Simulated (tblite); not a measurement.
# CH4ClFOSn (SMILES [CH3][Sn]([OH])([F])[Cl]) at GFN1-xTB

What is the vertical ionisation energy of CH4ClFOSn at GFN1-xTB? 

The calculation is run with tblite 0.8.0.

34 further runs of the same task are left out: 34 set aside as unsound or not needed.

### 1 The molecule

The species is CH4ClFOSn (9 atoms), meant as a singlet with charge 0. As SMILES, `[CH3][Sn]([OH])([F])[Cl]`. Geometry: relaxed at PBE0-D4/def2-TZVP. This is one conformer, not always the lowest.

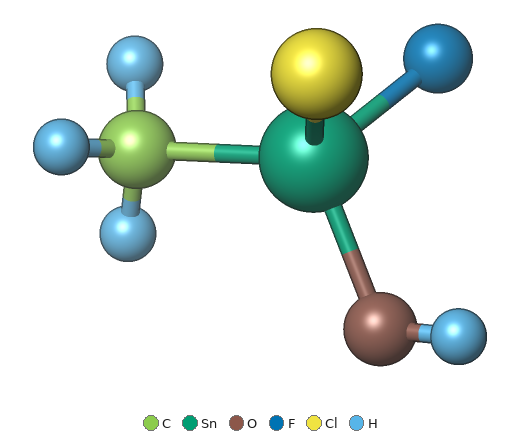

The structure, seen from a chosen angle (carbon green, tin teal, oxygen brown, fluorine blue, chlorine yellow, hydrogen blue).

### 2 Energy and gradient at GFN1-xTB

start.xyz

```xyz
9
start geometry
C     -1.481600     0.001200    -0.285100
Sn     0.614100     0.111500    -0.108900
O      1.263600    -0.874000     1.430400
F      1.465600    -0.674300    -1.632600
Cl     1.497800     2.248400    -0.042700
H     -1.921600     0.911400     0.118300
H     -1.733700    -0.104600    -1.339000
H     -1.827700    -0.866200     0.275300
H      2.212000    -0.799600     1.567100
```

run.py

```python
import json
import numpy as np
from tblite.interface import Calculator
from tblite.interface import symbols_to_numbers

symbols = list(map(str, np.loadtxt("start.xyz", skiprows=2, usecols=0, dtype=str, ndmin=1)))
numbers = np.array(symbols_to_numbers(symbols))
positions = np.loadtxt("start.xyz", skiprows=2, usecols=(1, 2, 3), ndmin=2) / 0.529177210903

xtb = Calculator("GFN1-xTB", numbers, positions, charge=0, uhf=0)
xtb.set("accuracy", 0.1)
xtb.add("spin-polarization", 1.0)
result = xtb.singlepoint()

print(f"total energy: {result.get('energy') * 2625.4996:.8f} kJ/mol")
eps = np.atleast_2d(result.get("orbital-energies")) * 27.211386
occ = np.atleast_2d(result.get("orbital-occupations"))
filled = occ.sum(axis=0) if eps.shape[0] == 1 else occ[0]
homo = np.nonzero(filled > 0.5)[0].max()
print(f"HOMO {eps[0, homo]:.4f} eV")
if homo + 1 < eps.shape[1]:
    print(f"LUMO {eps[0, homo + 1]:.4f} eV, gap {eps[0, homo + 1] - eps[0, homo]:.4f} eV")
mu = result.get("dipole") * 2.541746
print(f"Dipole moment: {np.linalg.norm(mu):.4f} D, components " + " ".join(f"{c:.4f}" for c in mu))
q = result.get("charges")
g = result.get("gradient")
print("atom     charge      dE/dx        dE/dy        dE/dz   (Eh/bohr)")
for i, s in enumerate(symbols):
    print(f"{s:<2}{i + 1:<3} {q[i]:9.4f} {g[i, 0]:12.7f} {g[i, 1]:12.7f} {g[i, 2]:12.7f}")
print(f"gradient norm {np.linalg.norm(g):.6f} Eh/bohr")
out = {k: np.asarray(result.get(k)).tolist() for k in ("energy", "gradient", "charges", "dipole", "orbital-energies", "orbital-occupations")}
out.update(symbols=symbols, positions=(positions * 0.529177210903).tolist())
json.dump(out, open("results.json", "w"))
```

The run is started by

```
$ python run.py
```

Output:

```text
------------------------------------------------------------
  cycle        total energy    energy error   density error
------------------------------------------------------------
      1     -20.68780390990  -2.0770207E+01   3.8063073E-01
      2     -20.88404665361  -1.9624274E-01   2.0342966E-01
      3     -20.89052311624  -6.4764626E-03   8.6481017E-02
      4     -20.89413921631  -3.6161001E-03   2.1928348E-02
      5     -20.89449342842  -3.5421211E-04   3.6360402E-03
      6     -20.89454233945  -4.8911030E-05   1.3930769E-03
      7     -20.89454594316  -3.6037105E-06   1.1153267E-04
      8     -20.89454601498  -7.1818921E-08   4.5581233E-05
      9     -20.89454601658  -1.6024195E-09   1.1781043E-05
     10     -20.89454601718  -5.9881700E-10   2.5032976E-06
     11     -20.89454601719  -1.5290880E-11   9.6262757E-07
------------------------------------------------------------

 total:                                   0.025 sec
total energy: -54858.62221032 kJ/mol
HOMO -12.9458 eV
LUMO -8.7265 eV, gap 4.2193 eV
Dipole moment: 3.6628 D, components -3.4756 0.7538 0.8763
atom     charge      dE/dx        dE/dy        dE/dz   (Eh/bohr)
C 1     -0.0550    0.0173607    0.0045375    0.0010302
Sn2      0.5639   -0.0045800   -0.0069281    0.0033939
O 3     -0.5755   -0.0094956   -0.0016567   -0.0015047
F 4     -0.3337    0.0012017    0.0000561   -0.0003502
Cl5     -0.1288   -0.0001759    0.0011557    0.0000644
H 6      0.0531   -0.0053948    0.0042072    0.0016430
H 7      0.0606   -0.0035830   -0.0005791   -0.0055494
H 8      0.0655   -0.0034837   -0.0046175    0.0028549
H 9      0.3498    0.0081507    0.0038248   -0.0015822
gradient norm 0.026838 Eh/bohr
```

It took 0.33 s on 1 thread of Intel Xeon at 2.50GHz (Skylake/Cascade Lake), shared host.

### 3 The doublet cation at the same level

molecule.xyz

```xyz
9

C     -1.481600     0.001200    -0.285100
Sn     0.614100     0.111500    -0.108900
O      1.263600    -0.874000     1.430400
F      1.465600    -0.674300    -1.632600
Cl     1.497800     2.248400    -0.042700
H     -1.921600     0.911400     0.118300
H     -1.733700    -0.104600    -1.339000
H     -1.827700    -0.866200     0.275300
H      2.212000    -0.799600     1.567100
```

xtb_job.py

```python
import json
import numpy as np
from ase.io import read
from tblite.ase import TBLite
from ase.units import Hartree
from ase.units import Debye

mol = read("molecule.xyz")
start = mol.get_positions()

mol.calc = TBLite(
    method="GFN1-xTB",
    charge=1,
    multiplicity=2,
    accuracy=0.1,
    spin_polarization=1.0,
)
print(f"Potential energy: {mol.get_potential_energy() / Hartree:.6f} Eh")
print(f"Dipole: {np.linalg.norm(mol.get_dipole_moment()) / Debye:.4f} D")
for a, q in zip(mol, mol.get_charges()):
    print(f"{a.symbol}{a.index + 1} {q:+.4f}")
print("Forces (eV/angstrom):")
for a, F in zip(mol, mol.get_forces()):
    print(f"{a.symbol:<2} {F[0]:11.6f} {F[1]:11.6f} {F[2]:11.6f}")
json.dump(dict(energy=mol.get_potential_energy(), forces=mol.get_forces().tolist(), dipole=mol.get_dipole_moment().tolist(), charges=mol.get_charges().tolist(),
               symbols=mol.get_chemical_symbols(), start=start.tolist(), final=mol.positions.tolist()), open("results.json", "w"))
```

The run is started by

```
$ python xtb_job.py
```

Output:

```text
------------------------------------------------------------
  cycle        total energy    energy error   density error
------------------------------------------------------------
      1     -19.93753041537  -2.0019933E+01   4.5884588E-01
      2     -20.20410801549  -2.6657760E-01   2.3490186E-01
      3     -20.23571136144  -3.1603346E-02   2.1342069E-01
      4     -20.31086014001  -7.5148779E-02   5.4048667E-02
      5     -20.30674546217   4.1146778E-03   6.2968601E-02
      6     -20.31729306361  -1.0547601E-02   2.0988535E-02
      7     -20.31723568997   5.7373646E-05   1.8128305E-02
      8     -20.31810082307  -8.6513311E-04   6.3036188E-03
      9     -20.31813597105  -3.5147972E-05   4.8495754E-03
     10     -20.31810819788   2.7773163E-05   6.2356476E-03
     11     -20.31819368371  -8.5485828E-05   1.6556143E-03
     12     -20.31819861989  -4.9361762E-06   7.1802587E-04
     13     -20.31819982203  -1.2021465E-06   1.1361585E-04
     14     -20.31819984812  -2.6083871E-08   4.3830230E-05
     15     -20.31819985175  -3.6359751E-09   2.0234848E-05
     16     -20.31819985259  -8.3940321E-10   6.7756792E-06
     17     -20.31819985270  -1.0351542E-10   1.9623424E-06
------------------------------------------------------------

 total:                                   0.031 sec
Potential energy: -20.318200 Eh
Dipole: 5.6483 D
C1 +0.0296
Sn2 +0.6361
O3 -0.5087
F4 -0.2365
Cl5 +0.3422
H6 +0.0998
H7 +0.1155
H8 +0.1276
H9 +0.3944
Forces (eV/angstrom):
C    -1.821802   -0.083544   -0.191389
Sn    0.792962   -0.771970    0.124109
O     0.075413    0.511355   -0.459477
F    -0.232216    0.164870    0.200124
Cl    0.177279    0.518161   -0.022886
H     0.363353   -0.125294   -0.031769
H     0.357674    0.029117    0.150589
H     0.434867    0.088251   -0.004099
H    -0.147530   -0.330947    0.234797
```

Wall time 1.3 s (1 thread of Intel Xeon at 2.50GHz (Skylake/Cascade Lake), shared host).

### 4 Summary of results

Level: GFN1-xTB.

| quantity | value |
| --- | --- |
| singlet CH4ClFOSn: total energy | -20.89455 Eh |
| singlet CH4ClFOSn: dipole moment | 3.66 D |
| singlet CH4ClFOSn: HOMO energy | -12.95 eV |
| singlet CH4ClFOSn: LUMO energy | -8.73 eV |
| singlet CH4ClFOSn: HOMO–LUMO gap | 4.22 eV |
| singlet CH4ClFOSn: largest force on an atom | 0.924 eV/Å |
| doublet cation: total energy | -20.31820 Eh |
| doublet cation: largest force on an atom | 1.834 eV/Å |
| vertical ionisation energy (to the doublet cation) | 15.683 eV |

**Reading.** The vertical ionisation energy comes to 15.68 eV (362 kcal/mol). The largest force (singlet CH4ClFOSn) is 0.92 eV/Å: the shape isn't a stationary point for this species at this level. xTB total energies overstate such differences by several eV unless an empirical shift is taken off; none is applied here. Mulliken charges (singlet CH4ClFOSn) run from -0.58 on O3 to +0.56 on Sn2. Mulliken charges (doublet cation) run from -0.51 on O3 to +0.64 on Sn2.
